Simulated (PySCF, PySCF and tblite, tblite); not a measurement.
# C8H4ClF13: conformers and averaged spectra, part 4 of 4

PySCF and tblite. Atoms count from 0. Earlier steps stand in the parts before.

## 16. Shieldings, conformer 5: WP04/6-31G*

Job settings and geometry (Å):

```
{"job": {"xc": "WP04", "basis": "6-31G*", "kind": "nmr", "pop": false}, "charge": 0, "multiplicity": 1}
C     -3.332801     1.089822     0.744996
C     -2.557170     0.335288    -0.313928
F     -2.830778    -0.996399    -0.239698
Cl    -3.011251     0.886768    -1.954946
C     -1.021332     0.539062    -0.136480
F     -0.715526     1.780735    -0.560005
F     -0.710679     0.534504     1.180568
C     -0.113859    -0.506043    -0.865170
F     -0.553771    -0.631182    -2.149767
C     -0.206669    -1.943216    -0.232755
F      0.985849    -2.527190    -0.138147
F     -0.960170    -2.718868    -0.995046
F     -0.727428    -1.936715     0.989032
C      1.367851    -0.014426    -0.995270
F      1.389858     1.098325    -1.748590
F      2.056788    -0.935742    -1.691471
C      2.107297     0.305489     0.342345
F      1.725642    -0.536257     1.322896
F      1.755811     1.542009     0.744225
C      3.655831     0.251623     0.230138
F      4.070464     0.926094    -0.849291
F      4.067823    -1.015550     0.113624
H     -4.395412     0.969065     0.553211
H     -3.072214     2.143824     0.711478
H     -3.095842     0.682799     1.726398
H      4.100643     0.698794     1.133727
```

The log of the run:

```text
coarse grid: 26912 points
cycle   1  E = -2097.2110226408  dE =  4.019e+00  |g| = 2.635e+00  |ddm| = 5.445e+00
cycle   2  E = -2093.8516900139  dE =  3.359e+00  |g| = 5.333e+00  |ddm| = 5.206e+00
cycle   3  E = -2098.3082990033  dE = -4.457e+00  |g| = 4.023e-01  |ddm| = 3.935e+00
cycle   4  E = -2098.3309723676  dE = -2.267e-02  |g| = 2.383e-01  |ddm| = 5.271e-01
cycle   5  E = -2098.3404577672  dE = -9.485e-03  |g| = 6.673e-02  |ddm| = 2.041e-01
cycle   6  E = -2098.3412653864  dE = -8.076e-04  |g| = 1.048e-02  |ddm| = 5.658e-02
cycle   7  E = -2098.3412857487  dE = -2.036e-05  |g| = 3.239e-03  |ddm| = 1.020e-02
cycle   8  E = -2098.3412875079  dE = -1.759e-06  |g| = 8.424e-04  |ddm| = 2.693e-03
final grid: 273752 points
cycle   9  E = -2098.3157735618  dE = -1.323e-04  |g| = 1.581e-02  |ddm| = 7.322e-02
cycle  10  E = -2098.3156958675  dE =  7.769e-05  |g| = 2.662e-02  |ddm| = 2.843e-02
cycle  11  E = -2098.3158180471  dE = -1.222e-04  |g| = 1.782e-03  |ddm| = 1.825e-02
cycle  12  E = -2098.3158187215  dE = -6.744e-07  |g| = 4.526e-04  |ddm| = 1.904e-03
cycle  13  E = -2098.3158187584  dE = -3.689e-08  |g| = 1.614e-04  |ddm| = 4.145e-04
cycle  14  E = -2098.3158187626  dE = -4.234e-09  |g| = 3.833e-05  |ddm| = 1.357e-04
cycle  15  E = -2098.3158187629  dE = -2.792e-10  |g| = 9.194e-06  |ddm| = 3.722e-05
converged SCF energy = -2098.3158187629

GIAO shielding tensors (ppm)
atom      isotropic    diamagn.    paramagn.     s11        s22        s33       span
  0 C      159.581     250.135     -90.554    145.131    150.585    183.028     37.897
  1 C       67.474     247.096    -179.622     41.093     70.820     90.510     49.417
  2 F      318.164     478.057    -159.893    259.519    323.130    371.843    112.323
  3 Cl     622.948    1147.562    -524.614    334.124    510.611   1024.111    689.987
  4 C       68.480     247.127    -178.647     56.286     69.890     79.265     22.980
  5 F      304.425     478.773    -174.348    217.271    339.374    356.630    139.359
  6 F      309.360     483.343    -173.982    238.700    341.972    347.408    108.708
  7 C       88.323     256.902    -168.579     75.550     80.266    109.153     33.602
  8 F      372.209     472.825    -100.616    354.839    374.649    387.140     32.301
  9 C       63.799     246.703    -182.904     52.967     66.340     72.089     19.123
 10 F      268.044     476.996    -208.951    203.065    255.901    345.168    142.104
 11 F      271.165     471.227    -200.062    202.764    268.403    342.328    139.563
 12 F      271.406     481.432    -210.026    203.739    266.201    344.278    140.539
 13 C       67.868     250.930    -183.062     54.670     68.365     80.569     25.899
 14 F      305.919     476.539    -170.620    219.062    341.590    357.105    138.043
 15 F      315.481     472.679    -157.198    228.789    349.853    367.801    139.012
 16 C       71.650     245.109    -173.459     56.393     77.241     81.315     24.923
 17 F      317.593     482.441    -164.848    239.526    352.739    360.515    120.989
 18 F      315.580     479.713    -164.133    236.444    348.445    361.850    125.407
 19 C       74.208     239.988    -165.780     59.835     79.937     82.853     23.018
 20 F      335.534     472.730    -137.195    252.120    360.783    393.700    141.579
 21 F      329.136     472.426    -143.289    244.981    356.457    385.971    140.990
 22 H       30.660      26.437       4.223     26.638     29.131     36.212      9.574
 23 H       30.839      29.483       1.356     27.339     29.414     35.765      8.426
 24 H       30.534      30.791      -0.257     25.608     30.316     35.679     10.070
 25 H       26.576      23.006       3.570     24.650     25.158     29.919      5.270
```

Run time: 2.2 min. Hardware: 1 thread of Intel Xeon 6975P-C, shared host; peak memory 2.2 GiB.

Key values: HOMO -10.11 eV, LUMO -2.38 eV; dipole 3.22 D.

## 17. Single-point energy, conformer 5: PBE0/6-31G*

The job, as its differences from that of step 16:

```diff
@@ -1,2 +1,2 @@
-{"job": {"xc": "WP04", "basis": "6-31G*", "kind": "nmr", "pop": false}, "charge": 0, "multiplicity": 1}
+{"job": {"xc": "PBE0", "basis": "6-31G*", "kind": "sp"}, "charge": 0, "multiplicity": 1}
 C     -3.332801     1.089822     0.744996
```

The log of the run:

```text
coarse grid: 26912 points
cycle   1  E = -2062.9971120292  dE =  4.031e+00  |g| = 1.874e+00  |ddm| = 5.298e+00
cycle   2  E = -2061.8545008131  dE =  1.143e+00  |g| = 3.282e+00  |ddm| = 3.566e+00
cycle   3  E = -2063.6102203232  dE = -1.756e+00  |g| = 1.646e-01  |ddm| = 2.468e+00
cycle   4  E = -2063.6129150709  dE = -2.695e-03  |g| = 1.208e-01  |ddm| = 2.208e-01
cycle   5  E = -2063.6154341566  dE = -2.519e-03  |g| = 1.820e-02  |ddm| = 9.555e-02
cycle   6  E = -2063.6154926840  dE = -5.853e-05  |g| = 4.977e-03  |ddm| = 1.867e-02
cycle   7  E = -2063.6154973613  dE = -4.677e-06  |g| = 1.223e-03  |ddm| = 4.429e-03
final grid: 273752 points
cycle   8  E = -2063.6220903126  dE = -1.016e-04  |g| = 1.430e-02  |ddm| = 5.553e-02
cycle   9  E = -2063.6220452282  dE =  4.508e-05  |g| = 2.202e-02  |ddm| = 2.607e-02
cycle  10  E = -2063.6221279603  dE = -8.273e-05  |g| = 1.124e-03  |ddm| = 1.547e-02
cycle  11  E = -2063.6221282107  dE = -2.504e-07  |g| = 4.491e-04  |ddm| = 1.391e-03
cycle  12  E = -2063.6221282490  dE = -3.824e-08  |g| = 1.308e-04  |ddm| = 4.298e-04
cycle  13  E = -2063.6221282516  dE = -2.683e-09  |g| = 3.556e-05  |ddm| = 1.184e-04
cycle  14  E = -2063.6221282519  dE = -2.365e-10  |g| = 7.090e-06  |ddm| = 3.314e-05
converged SCF energy = -2063.6221282519
```

Run time: 63 s. Hardware: 1 thread of Intel Xeon 6975P-C, shared host; peak memory 1.6 GiB.

This run: HOMO -8.87 eV, LUMO 0.12 eV; dipole 3.05 D.

## 18. Shieldings, conformer 6: WP04/6-31G*

Job settings and geometry (Å):

```
{"job": {"xc": "WP04", "basis": "6-31G*", "kind": "nmr", "pop": false}, "charge": 0, "multiplicity": 1}
C      3.378254     1.281605     0.102241
C      2.560291     0.047808     0.418389
F      2.799144    -0.925913    -0.503828
Cl     2.992008    -0.615177     2.023646
C      1.034053     0.367963     0.415487
F      0.744348     1.037709     1.547017
F      0.749957     1.232279    -0.584999
C      0.088977    -0.872002     0.282060
F      0.500301    -1.823023     1.168200
C      0.159556    -1.544441    -1.138104
F      0.708544    -0.761668    -2.057084
F     -1.050178    -1.878385    -1.593241
F      0.866463    -2.659742    -1.070959
C     -1.380186    -0.536761     0.705135
F     -1.395696    -0.215142     2.005996
F     -2.115722    -1.667324     0.603508
C     -2.094994     0.601049    -0.090900
F     -1.717052     0.578116    -1.387561
F     -1.717835     1.788648     0.402257
C     -3.640174     0.444797    -0.035767
F     -4.211963     1.553179    -0.521849
F     -4.048997     0.296360     1.230919
H      3.144184     2.070667     0.811183
H      3.153272     1.615826    -0.909106
H      4.432988     1.029740     0.170685
H     -3.960586    -0.423555    -0.633376
```

The log of the run:

```text
coarse grid: 26912 points
cycle   1  E = -2097.2100194140  dE =  4.019e+00  |g| = 2.637e+00  |ddm| = 5.441e+00
cycle   2  E = -2093.7765474918  dE =  3.433e+00  |g| = 5.379e+00  |ddm| = 5.249e+00
cycle   3  E = -2098.3097907433  dE = -4.533e+00  |g| = 3.996e-01  |ddm| = 3.975e+00
cycle   4  E = -2098.3320403907  dE = -2.225e-02  |g| = 2.376e-01  |ddm| = 5.199e-01
cycle   5  E = -2098.3414355392  dE = -9.395e-03  |g| = 6.730e-02  |ddm| = 2.027e-01
cycle   6  E = -2098.3422497173  dE = -8.142e-04  |g| = 1.078e-02  |ddm| = 5.728e-02
cycle   7  E = -2098.3422712820  dE = -2.156e-05  |g| = 3.197e-03  |ddm| = 1.050e-02
cycle   8  E = -2098.3422729748  dE = -1.693e-06  |g| = 8.548e-04  |ddm| = 2.622e-03
final grid: 273752 points
cycle   9  E = -2098.3163901800  dE = -1.249e-04  |g| = 1.620e-02  |ddm| = 6.830e-02
cycle  10  E = -2098.3163090495  dE =  8.113e-05  |g| = 2.725e-02  |ddm| = 2.902e-02
cycle  11  E = -2098.3164364025  dE = -1.274e-04  |g| = 1.837e-03  |ddm| = 1.866e-02
cycle  12  E = -2098.3164371145  dE = -7.120e-07  |g| = 4.491e-04  |ddm| = 1.935e-03
cycle  13  E = -2098.3164371492  dE = -3.477e-08  |g| = 1.588e-04  |ddm| = 3.912e-04
cycle  14  E = -2098.3164371532  dE = -3.984e-09  |g| = 3.961e-05  |ddm| = 1.323e-04
cycle  15  E = -2098.3164371535  dE = -3.020e-10  |g| = 9.705e-06  |ddm| = 3.844e-05
converged SCF energy = -2098.3164371535

GIAO shielding tensors (ppm)
atom      isotropic    diamagn.    paramagn.     s11        s22        s33       span
  0 C      159.626     249.909     -90.283    145.167    150.651    183.059     37.892
  1 C       67.394     247.115    -179.721     40.936     70.766     90.480     49.544
  2 F      318.121     478.246    -160.124    259.285    323.208    371.872    112.586
  3 Cl     622.649    1147.709    -525.060    333.657    510.588   1023.703    690.047
  4 C       68.603     247.317    -178.715     56.261     70.259     79.288     23.027
  5 F      304.372     478.792    -174.420    217.691    338.842    356.582    138.891
  6 F      309.601     482.835    -173.234    239.206    341.908    347.689    108.483
  7 C       88.257     256.752    -168.495     75.388     80.301    109.082     33.694
  8 F      372.415     473.288    -100.873    354.430    375.900    386.915     32.485
  9 C       63.704     246.694    -182.990     53.100     66.251     71.759     18.660
 10 F      271.567     480.878    -209.312    204.184    267.319    343.196    139.012
 11 F      267.864     477.270    -209.406    201.806    254.881    346.905    145.098
 12 F      271.220     471.457    -200.237    202.865    269.208    341.588    138.724
 13 C       67.566     251.280    -183.713     54.727     68.000     79.973     25.246
 14 F      307.312     476.439    -169.127    220.431    340.819    360.685    140.255
 15 F      316.729     473.230    -156.501    227.610    352.441    370.137    142.527
 16 C       70.860     243.553    -172.693     58.478     72.838     81.263     22.785
 17 F      318.627     481.776    -163.149    241.563    353.277    361.041    119.478
 18 F      326.180     478.802    -152.622    245.377    358.272    374.890    129.513
 19 C       75.307     245.225    -169.919     57.910     77.168     90.842     32.932
 20 F      340.069     465.888    -125.820    246.611    362.704    410.891    164.280
 21 F      335.601     471.778    -136.178    245.276    358.118    403.408    158.132
 22 H       30.824      29.303       1.522     27.322     29.396     35.755      8.433
 23 H       30.523      30.554      -0.031     25.613     30.292     35.665     10.052
 24 H       30.651      26.346       4.305     26.624     29.120     36.209      9.586
 25 H       26.335      25.743       0.592     23.981     27.013     28.012      4.030
```

Wall time 2.2 min (1 thread of Intel Xeon 6975P-C, shared host); peak memory 2 GiB.

This run: HOMO -10.16 eV, LUMO -2.43 eV; dipole 1.79 D.

## 19. Single-point energy, conformer 6: PBE0/6-31G*

The job, as its differences from that of step 18:

```diff
@@ -1,2 +1,2 @@
-{"job": {"xc": "WP04", "basis": "6-31G*", "kind": "nmr", "pop": false}, "charge": 0, "multiplicity": 1}
+{"job": {"xc": "PBE0", "basis": "6-31G*", "kind": "sp"}, "charge": 0, "multiplicity": 1}
 C      3.378254     1.281605     0.102241
```

The log of the run:

```text
coarse grid: 26912 points
cycle   1  E = -2062.9966374465  dE =  4.030e+00  |g| = 1.875e+00  |ddm| = 5.294e+00
cycle   2  E = -2061.8329606684  dE =  1.164e+00  |g| = 3.303e+00  |ddm| = 3.583e+00
cycle   3  E = -2063.6107069444  dE = -1.778e+00  |g| = 1.616e-01  |ddm| = 2.483e+00
cycle   4  E = -2063.6132473290  dE = -2.540e-03  |g| = 1.201e-01  |ddm| = 2.159e-01
cycle   5  E = -2063.6157333397  dE = -2.486e-03  |g| = 1.830e-02  |ddm| = 9.471e-02
cycle   6  E = -2063.6157919183  dE = -5.858e-05  |g| = 5.099e-03  |ddm| = 1.911e-02
cycle   7  E = -2063.6157967850  dE = -4.867e-06  |g| = 1.237e-03  |ddm| = 4.543e-03
final grid: 273752 points
cycle   8  E = -2063.6223184018  dE = -9.602e-05  |g| = 1.434e-02  |ddm| = 4.895e-02
cycle   9  E = -2063.6222725203  dE =  4.588e-05  |g| = 2.216e-02  |ddm| = 2.616e-02
cycle  10  E = -2063.6223562214  dE = -8.370e-05  |g| = 1.131e-03  |ddm| = 1.557e-02
cycle  11  E = -2063.6223564801  dE = -2.587e-07  |g| = 4.323e-04  |ddm| = 1.413e-03
cycle  12  E = -2063.6223565151  dE = -3.505e-08  |g| = 1.307e-04  |ddm| = 4.054e-04
cycle  13  E = -2063.6223565177  dE = -2.625e-09  |g| = 3.476e-05  |ddm| = 1.191e-04
cycle  14  E = -2063.6223565180  dE = -2.165e-10  |g| = 7.606e-06  |ddm| = 3.274e-05
converged SCF energy = -2063.6223565180
```

Wall time 62 s (1 thread of Intel Xeon 6975P-C, shared host); peak memory 1.6 GiB.

Key values: HOMO -8.92 eV, LUMO 0.08 eV; dipole 1.74 D.

## 20. Averages: properties at WP04/6-31G*

Job settings and geometry (Å):

```
{"job": {"study": "conf", "smiles": "C[C@@](F)(Cl)C(F)(F)[C@](F)(C(F)(F)F)C(F)(F)C(F)(F)C(F)F", "search": {"seed": 2242, "n_embed": 200, "ff_keep": 30, "window": 3.0, "nmax": 6, "temps": [180, 230, 298.15, 330, 400], "t_ref": 298.15, "order": 0.001}, "level": {"nmr": {"xc": "WP04", "basis": "6-31G*"}, "sp": {"xc": "PBE0", "basis": "6-31G*"}}, "kind": "conf"}, "charge": 0, "multiplicity": 1}
C     -3.084060     1.670939     0.587537
C     -2.346652     0.844420    -0.447258
F     -3.046702    -0.292677    -0.705163
Cl    -2.165676     1.747479    -1.980905
C     -0.935496     0.450415     0.081945
F     -0.309526     1.598490     0.413745
F     -1.088912    -0.243298     1.232768
C      0.024116    -0.365536    -0.844596
F      0.438486     0.432043    -1.866212
C     -0.675428    -1.611555    -1.484612
F     -1.387142    -2.284415    -0.589455
F      0.203302    -2.457300    -2.010375
F     -1.477621    -1.233319    -2.471332
C      1.309880    -0.859064    -0.096557
F      2.168652    -1.322985    -1.034966
F      0.996158    -1.897408     0.691304
C      2.114137     0.191473     0.734986
F      1.470872     0.487099     1.872124
F      2.241135     1.331596     0.026322
C      3.547253    -0.330677     1.045500
F      3.503384    -1.556624     1.582309
F      4.120718     0.484894     1.939722
H     -3.183334     1.094090     1.505534
H     -4.073099     1.903471     0.201959
H     -2.544010     2.591586     0.787063
H      4.158519    -0.350525     0.129554
```

The log of the run:

```text
conformer  sym    E(xTB)   E(DFT)   G(298.15 K)  weight  dipole/D
    1     C1      0.000    0.546    0.558   0.2091    3.003
    2     C1      0.098    0.000    0.000   0.5364    1.360
    3     C1      0.261    0.917    1.062   0.0894    2.747
    4     C1      0.679    0.833    0.742   0.1532    2.263
    5     C1      0.678    2.565    2.710   0.0055    3.046
    6     C1      0.768    2.452    2.623   0.0064    1.741

mean shielding (ppm) by class
class atoms           180 K      230 K   298.15 K      330 K      400 K
  0 C  0            159.727    159.723    159.718    159.716    159.713
  1 C  1             69.344     69.341     69.327     69.318     69.294
  2 F  2            317.434    317.434    317.438    317.442    317.451
  3 Cl 3            645.336    645.235    645.019    644.893    644.578
  4 C  4             69.131     69.102     69.069     69.055      69.03
  5 F  5            309.463    309.554    309.628    309.646    309.655
  6 F  6            310.156    310.231    310.317    310.349    310.404
  7 C  7             90.184     90.172     90.147     90.133     90.099
  8 F  8            366.799    366.803    366.824    366.841     366.89
  9 C  9              63.35      63.36     63.373      63.38     63.392
 10 F  10,11,12     271.898    271.913    271.926    271.928    271.925
 11 C  13            68.876     68.855     68.821     68.805     68.771
 12 F  14           315.676    315.234    314.739    314.542    314.168
 13 F  15           311.146    311.342     311.58    311.678    311.869
 14 C  16            70.981     70.985     70.979     70.974     70.965
 15 F  17           325.117    324.383    323.704     323.47    323.071
 16 F  18           323.349    323.555    323.737    323.791    323.861
 17 C  19            74.815     74.799     74.792     74.791      74.79
 18 F  20           333.682    333.566     333.52    333.523    333.556
 19 F  21           337.711    337.224    336.753    336.587    336.298
 20 H  22,23,24      30.637     30.638     30.639     30.639     30.641
 21 H  25            26.346     26.362     26.377     26.382      26.39
```

The search (ETKDG, MMFF94s, GFN2-xTB) embedded 200 structures, kept 61 distinct ones after the force field and 14 after xTB; 6 were carried on (window 3.0 kcal/mol at the search's own energies). Energies: PBE0/6-31G* with D3(BJ).

The conformers at 298 K:

```tsv
no.	group	mirror pair	ΔE xTB	ΔE DFT	ΔG	weight (%)	μ (D)	Cl3–C1–C4–F5 (°)	F5–C4–C7–F8 (°)	F8–C7–C13–F14 (°)	F14–C13–C16–F17 (°)	A, B, C (GHz)
1	C1	no	0.00	0.55	0.56	20.9	3.00	67	-52	-50	-164	0.46, 0.22, 0.19
2	C1	no	0.10	0.00	0.00	53.6	1.36	66	-52	-49	-166	0.46, 0.21, 0.18
3	C1	no	0.26	0.92	1.06	8.9	2.75	66	-55	-146	89	0.44, 0.22, 0.20
4	C1	no	0.68	0.83	0.74	15.3	2.26	67	-52	-49	-167	0.46, 0.21, 0.18
5	C1	no	0.68	2.56	2.71	0.6	3.05	47	-74	55	157	0.48, 0.22, 0.20
6	C1	no	0.77	2.45	2.62	0.6	1.74	47	-74	54	159	0.47, 0.21, 0.19
```

Energies in kcal/mol. ΔG holds xTB vibrations and rotation, symmetry numbers and mirror pairs.

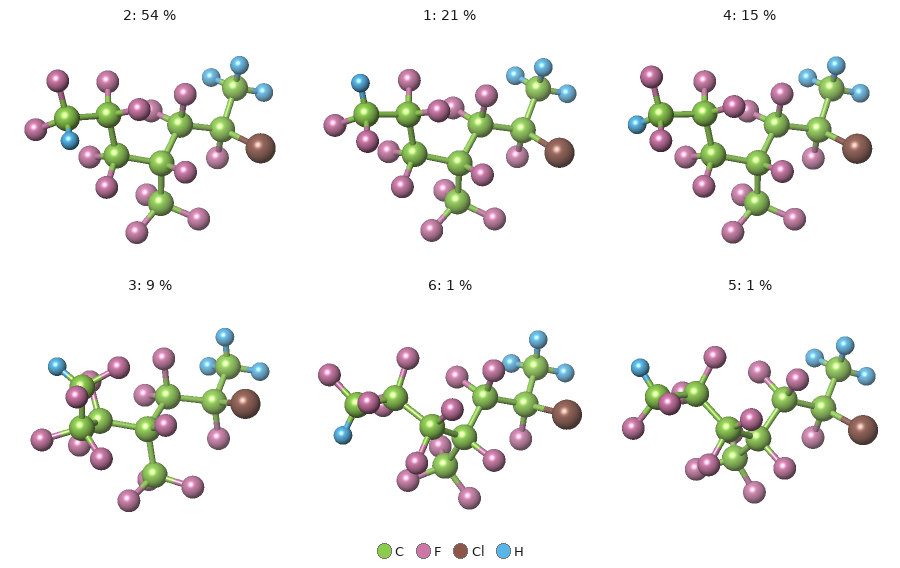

The conformers with their weights.

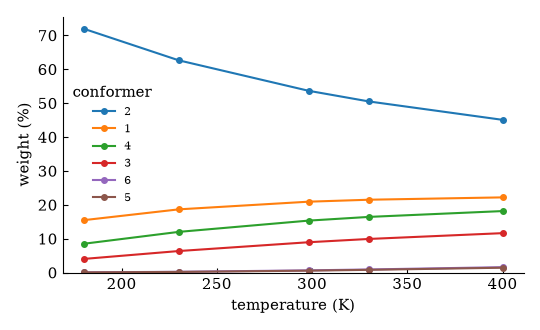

Weights against temperature.

How the weights hang on the way they are made:

```tsv
scheme	2	1	4	3	6	5	mean μ (D)
DFT free energy	54	21	15	9	1	1	1.98
DFT energy, symmetry counted	53	21	13	11	1	1	2.00
DFT energy alone	53	21	13	11	1	1	2.00
xTB energy, symmetry counted	25	29	9	19	8	9	2.38
xTB free energy	27	31	12	16	6	8	2.35
lowest conformer only	100	0	0	0	0	0	1.36
equal weights	17	17	17	17	17	17	2.36
```

Shifts against references run at the same level (¹³C TMS 186.1, ¹⁹F CFCl3 194.2, ¹H TMS 32.67 ppm of shielding), by class of atoms, at 298 K:

```tsv
atoms	environment	no. 2	no. 1	no. 4	average
C9	CF3 carbon	122.7	122.8	122.7	122.7
C13	fully substituted sp3 carbon bonded to 2 F	117.2	116.9	117.1	117.3
C4	fully substituted sp3 carbon bonded to 2 F	116.9	117.0	117.0	117.0
C1	fully substituted sp3 carbon bonded to Cl and F	116.7	116.7	116.8	116.8
C16	fully substituted sp3 carbon bonded to 2 F	115.2	114.4	114.8	115.1
C19	sp3 CH bonded to 2 F	111.1	112.4	110.3	111.3
C7	fully substituted sp3 carbon bonded to F	95.9	95.7	95.7	95.9
C0	methyl carbon	26.3	26.4	26.4	26.4
H25	hydrogen on an sp3 CH bonded to 2 F	6.38	6.10	6.29	6.29
H22, H23, H24	hydrogen on a methyl carbon	2.04	2.02	2.04	2.03
F10, F11, F12	fluorine of a CF3 group	-77.7	-77.4	-77.7	-77.7
F5	fluorine of a CF2 group	-115.1	-115.1	-115.4	-115.4
F6	fluorine of a CF2 group	-115.8	-115.6	-115.5	-116.1
F15	fluorine of a CF2 group	-116.7	-115.5	-120.0	-117.4
F14	fluorine of a CF2 group	-122.4	-121.0	-118.4	-120.5
F2	fluorine on an sp3 carbon	-123.2	-123.1	-123.3	-123.2
F17	fluorine of a CF2 group	-133.4	-122.9	-125.4	-129.5
F18	fluorine of a CF2 group	-128.7	-127.2	-138.6	-129.5
F20	fluorine of a CF2 group	-140.3	-133.1	-144.6	-139.3
F21	fluorine of a CF2 group	-144.9	-141.2	-135.7	-142.5
F8	fluorine on an sp3 carbon	-172.5	-173.2	-172.9	-172.6
Cl3	chlorine bonded to C	645 (σ)	645 (σ)	645 (σ)	645 (σ)
```

## 21. Summary of results

The summary covers parts 1 to 4.

| quantity | value |
| --- | --- |
| conformers | 6; the first in weight is no. 2 (C1), 54 % at 298 K |
| root-mean-square dipole | 2.10 D |
| averaged ¹³C shifts (WP04/6-31G*) | 122.7, 117.3, 117.0, 116.8, 115.1, 111.3, 95.9, 26.4 ppm |
| averaged ¹H shifts (WP04/6-31G*) | 6.29, 2.03 ppm |
| averaged ¹⁹F shifts (WP04/6-31G*) | -77.7, -115.4, -116.1, -117.4, -120.5, -123.2, -129.5, -129.5, -139.3, -142.5, -172.6 ppm |

What this shows: At 298 K conformer 2 holds 54 % of the ensemble (72 % at 180 K, 45 % at 400 K). xTB puts no. 1 lowest, DFT no. 2. Among conformers over 5 %, H25 differs by 0.28 ppm, while the average moves by 0.04 ppm from 180 to 400 K. The search was capped, so conformers may be missing.
